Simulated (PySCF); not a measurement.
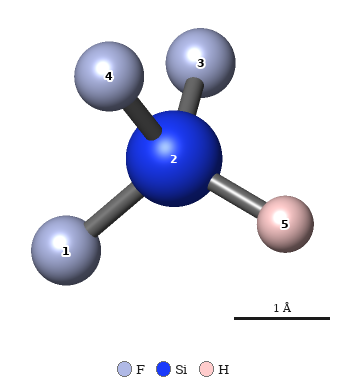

The input geometry (ball-and-stick view, seen at a tilt; atoms are numbered from 1 in the order of the input). Bond lengths as drawn: F–Si 1.58 Å and H–Si 1.43 Å.

SiHF3: geometry relaxation

System: SiHF3 (trifluorosilane), SMILES F[SiH](F)F.
Method: PBE0-D3(BJ)/def2-SVP geometry optimisation, gas phase (PySCF 2.14.0).

Input:
```
{"job": {"xc": "PBE0", "basis": "def2-SVP", "d3": "d3bj", "grid": 1, "kind": "geom"}, "charge": 0, "multiplicity": 1}
F     -0.657150     1.319280    -0.474550
Si     0.015380     0.002220     0.082130
F     -0.908120    -1.185010    -0.402280
F      1.357980    -0.152140    -0.736280
H      0.209160     0.021350     1.496610
```

The first line tells a small driver script what to run in PySCF; the rest is the geometry in Å.

Machine: 1 CPU thread, shared host.

Command:
```bash
OMP_NUM_THREADS=1 python <driver script> task.json out
```

Output:
```
step   0  E = -589.06496528  max force = 0.018620
step   1  E = -589.06777934  max force = 0.004308
step   2  E = -589.06781950  max force = 0.000922
step   3  E = -589.06785526  max force = 0.001555
step   4  E = -589.06791562  max force = 0.004202
step   5  E = -589.06795561  max force = 0.004078
step   6  E = -589.06797998  max force = 0.001347
step   7  E = -589.06798297  max force = 0.000156
optimisation converged
```

Trajectory as extended XYZ (Å, eV, eV/Å), 8 frames, from step=0 to step=7:
```
5
Properties=species:S:1:pos:R:3:forces:R:3 step=0 energy=-16029.27416
F    -0.6572    1.3193   -0.4746   -0.4227   0.8742   0.0477
Si    0.0154    0.0022    0.0821   -0.1068  -0.0112  -0.7890
F    -0.9081   -1.1850   -0.4023   -0.5486  -0.7843   0.0657
F     1.3580   -0.1521   -0.7363    0.9575  -0.0892  -0.1390
H     0.2092    0.0214    1.4966    0.1206   0.0105   0.8146
5
Properties=species:S:1:pos:R:3:forces:R:3 step=1 energy=-16029.35074
F    -0.6849    1.3548   -0.4488   -0.0499   0.0444  -0.0475
Si    0.0094    0.0015    0.0370    0.0290   0.0053   0.2215
F    -0.9221   -1.2239   -0.3878   -0.0434  -0.0532  -0.0582
F     1.4037   -0.1440   -0.7270    0.0681   0.0052  -0.0596
H     0.2111    0.0174    1.4923   -0.0038  -0.0017  -0.0562
5
Properties=species:S:1:pos:R:3:forces:R:3 step=2 energy=-16029.35183
F    -0.6928    1.3507   -0.4483   -0.0219   0.0101  -0.0071
Si    0.0100    0.0013    0.0409    0.0062   0.0010   0.0474
F    -0.9162   -1.2268   -0.3936   -0.0047  -0.0192  -0.0168
F     1.4051   -0.1350   -0.7270    0.0211   0.0115  -0.0120
H     0.2111    0.0155    1.4937   -0.0007  -0.0034  -0.0115
5
Properties=species:S:1:pos:R:3:forces:R:3 step=3 energy=-16029.35280
F    -0.7093    1.3439   -0.4437    0.0061  -0.0255   0.0223
Si    0.0104    0.0010    0.0434   -0.0105  -0.0017  -0.0800
F    -0.9022   -1.2349   -0.4029    0.0301   0.0155   0.0144
F     1.4083   -0.1149   -0.7259   -0.0256   0.0168   0.0225
H     0.2100    0.0106    1.4947   -0.0001  -0.0051   0.0208
5
Properties=species:S:1:pos:R:3:forces:R:3 step=4 energy=-16029.35444
F    -0.7475    1.3273   -0.4306    0.0405  -0.0610   0.0520
Si    0.0107    0.0004    0.0462   -0.0266  -0.0025  -0.2161
F    -0.8667   -1.2542   -0.4232    0.0658   0.0562   0.0541
F     1.4137   -0.0655   -0.7233   -0.0805   0.0140   0.0588
H     0.2071   -0.0024    1.4965    0.0008  -0.0068   0.0512
5
Properties=species:S:1:pos:R:3:forces:R:3 step=5 energy=-16029.35553
F    -0.7800    1.3123   -0.4180    0.0441  -0.0558   0.0479
Si    0.0108    0.0002    0.0463   -0.0255  -0.0003  -0.2097
F    -0.8345   -1.2708   -0.4372    0.0592   0.0565   0.0583
F     1.4154   -0.0225   -0.7223   -0.0795   0.0033   0.0559
H     0.2055   -0.0136    1.4969    0.0017  -0.0037   0.0476
5
Properties=species:S:1:pos:R:3:forces:R:3 step=6 energy=-16029.35620
F    -0.7962    1.3046   -0.4112    0.0165  -0.0194   0.0155
Si    0.0105    0.0006    0.0436   -0.0091  -0.0007  -0.0693
F    -0.8171   -1.2803   -0.4384    0.0190   0.0179   0.0218
F     1.4138   -0.0019   -0.7242   -0.0283  -0.0004   0.0162
H     0.2063   -0.0173    1.4958    0.0018   0.0026   0.0158
5
Properties=species:S:1:pos:R:3:forces:R:3 step=7 energy=-16029.35628
F    -0.7967    1.3039   -0.4113   -0.0019   0.0003  -0.0019
Si    0.0104    0.0008    0.0422    0.0006  -0.0003   0.0080
F    -0.8166   -1.2820   -0.4331   -0.0009  -0.0029   0.0005
F     1.4117   -0.0027   -0.7272    0.0003  -0.0002  -0.0047
H     0.2084   -0.0143    1.4950    0.0019   0.0032  -0.0019
```

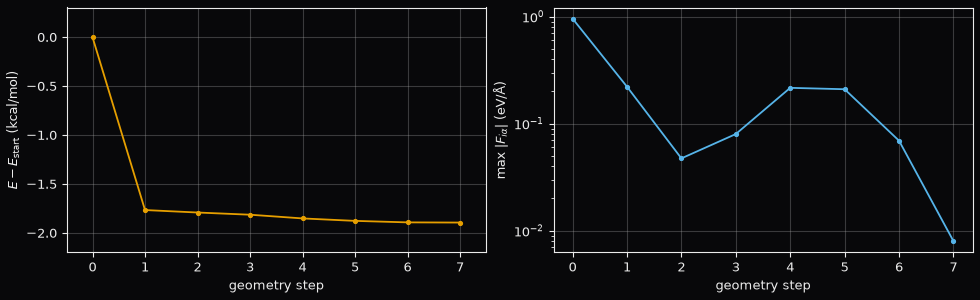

Progress of the relaxation, step by step (steps are counted from 0).

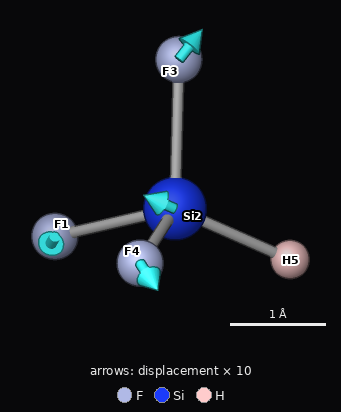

The starting structure with the displacements as teal arrows, magnified 10 times (ball-and-stick view, seen at a tilt). The two geometries are laid on each other by the best rigid fit. Over 7 geometry steps the energy falls by 1.89 kcal/mol. Largest force component: 0.96 eV/Å at the start, 0.008 eV/Å at the end. The largest move after the best rigid fit is that of F4, 0.047 Å. Largest moves by element: F 0.047 Å, Si 0.040 Å, H 0.003 Å. Among the contacts that change: Si2–H5 1.428 → 1.466 Å, F1–Si2 1.580 → 1.599 Å. Among the angles that change: F1–Si2–F4 105.1° → 107.9°, F4–Si2–H5 113.5° → 111.0°, F1–Si2–H5 113.3° → 111.0°. (Atoms are counted from 1 in the order of the input.)

Summary:

| quantity | value |
| --- | --- |
| outcome | converged |
| total energy | −589.067983 hartree |
| dipole moment | 1.49 D |
| point group | C3v |
| wall time | 8.3 s |
| peak memory | 0.29 GiB |

Hardware: one thread of Intel Xeon Platinum 8488C. The machine was shared with other jobs.
